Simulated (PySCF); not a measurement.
# C3H9ClSi: the cost of one run

The runs use PySCF 2.14.0; levels as typed in each script, gas phase, geometry from GFN2-xTB.

### 1 Starting geometry

SMILES `C[Si](C)(C)Cl`, 14 atoms, charge 0, spin multiplicity 1.

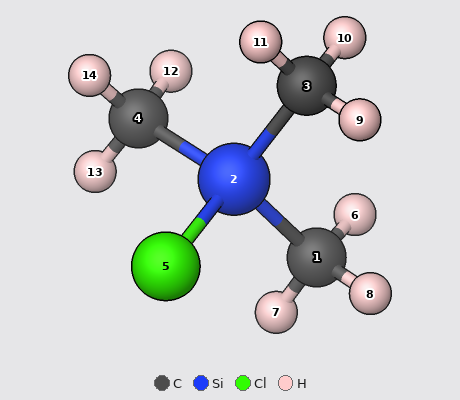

The geometry (carbon dark grey, silicon blue, chlorine green, hydrogen pink); atoms are numbered from 1 in the order of the file.

As a file:

```xyz
14

C    -0.8978   -1.3515    1.2035
Si   -0.3029    0.0004    0.0001
C    -0.9032   -0.3640   -1.7697
C    -0.8947    1.7196    0.5697
Cl    1.7417   -0.0022   -0.0021
H    -1.9818   -1.3957    1.2409
H    -0.5395   -1.1700    2.2118
H    -0.5504   -2.3307    0.9023
H    -0.5400   -1.3293   -2.1197
H    -1.9873   -0.3782   -1.8225
H    -0.5480    0.3851   -2.4702
H    -1.9786    1.7757    0.5904
H    -0.5329    1.9488    1.5723
H    -0.5359    2.5016   -0.0920
```

### 2 Removing and adding an electron (PBE0/6-311+g**)

input.py reads:

```python
import numpy as np
from pyscf import gto, scf, dft
from pyscf.scf import atom_ks, atom_hf
from scipy.linalg import block_diag

def solve(mol, dm0=None, hcore=None):
    mf = (dft.UKS if mol.spin else dft.RKS)(mol, xc='pbe0')
    mf.grids.level = 3
    mf = mf.density_fit(auxbasis='def2-universal-jkfit')
    mf.conv_tol, mf.max_cycle = 1e-8, 80
    if hcore is not None:
        mf.get_hcore = lambda *args: hcore
    mf.kernel(dm0)
    if not mf.converged:
        mf = mf.newton().run(mf.mo_coeff, mf.mo_occ, max_cycle=30)
    assert mf.converged, 'SCF not converged'
    return mf

mol = gto.M(atom='''
C     -0.89783    -1.35147     1.20348
Si    -0.30289     0.00039     0.00009
C     -0.90323    -0.36398    -1.76967
C     -0.89474     1.71959     0.56975
Cl     1.74174    -0.00221    -0.00212
H     -1.98177    -1.39565     1.24090
H     -0.53946    -1.16997     2.21181
H     -0.55045    -2.33071     0.90234
H     -0.54001    -1.32932    -2.11971
H     -1.98734    -0.37817    -1.82253
H     -0.54797     0.38509    -2.47022
H     -1.97859     1.77566     0.59041
H     -0.53289     1.94879     1.57232
H     -0.53591     2.50156    -0.09195
''', basis='6-311+g**', charge=0, spin=0, verbose=4)
mf = solve(mol)
out = dict(e0=mf.e_tot, dm0=mf.make_rdm1(), c=mf.mo_coeff, occ=mf.mo_occ, eps=mf.mo_energy)
for name, dq, spin in [('cation', 1, 1), ('anion', -1, 1)]:
    ion = mol.copy().set(charge=mol.charge + dq, spin=spin).build()
    mi = solve(ion)
    if spin and dq > 0 and mol.nao < 130:
        c, _, stable, _ = mi.stability(return_status=True)
        if not stable:
            mi = solve(ion, mi.make_rdm1(c, mi.mo_occ))
    print(name, 'vertical energy change / eV', (mi.e_tot - mf.e_tot) * 27.211386)
    out.update({'e_' + name: mi.e_tot, 'dm_' + name: mi.make_rdm1(), 's2_' + name: mi.spin_square()[0], 'eps_' + name: mi.mo_energy, 'occ_' + name: mi.mo_occ})
# spherically averaged free atoms, for the promolecule
atm = atom_ks.get_atm_nrks(mol, xc='pbe0')
pro = block_diag(*[(atm[a[0]][2] * atm[a[0]][3]) @ atm[a[0]][2].T for a in mol._atom])
np.savez('result.npz', pro=pro, **out)
```

Started as:

```sh
OMP_NUM_THREADS=1 python input.py
```

What time and memory should one allow on 1 thread of Intel Xeon Platinum 8259CL at 2.50GHz (Skylake/Cascade Lake), shared host?

About 3.3 min, with a peak of 0.89 GiB.
